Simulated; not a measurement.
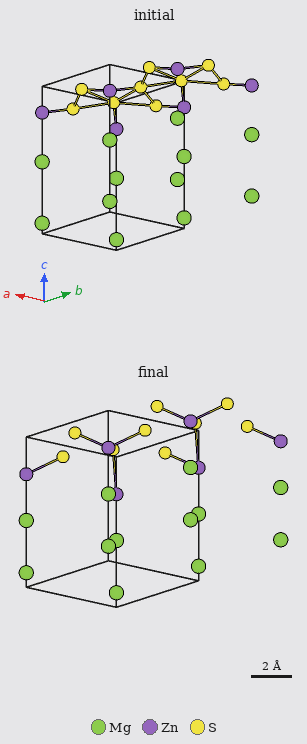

The structure of solid Mg2ZnS3 (a generated structure, set up in P31m) (coarse preliminary run) before (top) and after (bottom) a relaxation, at one scale.

The picture is a ball-and-stick view of the cell of the calculation, repeated 1 × 2 × 1 with one cell outlined, seen from a free direction.

The calculation used an electronic-structure code, DFT PBE, scalar-relativistic, plane waves, PAW.

Input file:
```yaml
crystal:
  lattice:
    - [4.16355479, 0.0, 0.0]
    - [-2.08177739, 3.60574422, 0.0]
    - [0.0, 0.0, 8.44771773]
  atoms:
    - { symbol: Mg, position: [0.0, 0.0, 0.4881386] }
    - { symbol: Mg, position: [0.0, 0.0, 0.07175387] }
    - { symbol: Zn, position: [0.0, 0.0, 0.82198409] }
    - { symbol: S, position: [0.58406181, 0.0, 0.89351781] }
    - { symbol: S, position: [0.0, 0.58406181, 0.89351781] }
    - { symbol: S, position: [0.41593819, 0.41593819, 0.89351781] }
basis:
  ecutwfc: 420
kpoints:
  mp_grid: { grid: [6, 6, 2] }
hamiltonian:
  xc: pbe
scf:
  occupations: { method: gaussian, width: 0.1 }
  lower_state_search: "off"
output:
  forces: true
  stress: true
  eigenvalues: true
relax:
  adjacent_minimum: "off"
  f_tol: 0.04
  max_steps: 70
  cell: { stress_tol: 0.4 }
```

Run as
```bash
dft run input.yaml --threads 1 --pin off --max-ram 2560MiB --backend cpu --events-out ev --progress --plain --runs-dir out
```

**Describe what moved and what it gained.**

The atom that moves furthest relative to the cell is Zn3 (0.60 Å along −c). Largest moves by element: Zn 0.60 Å, Mg 0.38 Å, S 0.26 Å. The volume changes by +50.2 %, with a = b 4.164 → 5.055 Å (+21.4 %), c 8.448 → 8.608 Å (+1.9 %). Some distances before and after: Mg2–Zn3 2.110 → 2.966 Å, Zn3–S4 1.834 → 2.531 Å, Mg2–S4 2.860 → 3.348 Å, S4–S5 2.168 → 2.654 Å. Bond angles that change, for instance: S4–Zn3–S5 109.7° → 89.6°, Mg2–S4–Zn3 60.2° → 71.5°, S4–Mg2–S5 81.6° → 89.0°. The space group stays P31m (No. 157). Over 11 accepted moves (13 points after the start) the energy falls by 2149 meV per atom. The largest force component goes from 17 to 0.011 eV/Å. The pressure goes from 53.57 to 0.03 GPa. At 2 points the geometry stayed and the basis and grid were re-selected for the new cell (energy shift of 11.6 meV per atom at most each time). The run took 43 s on 1 thread of Intel(R) Xeon(R) 6975P-C (Granite Rapids), on a shared host, peak memory 0.45 GiB.

Limits of the set-up: the k-point mesh may be coarse for a cell with partly filled bands.
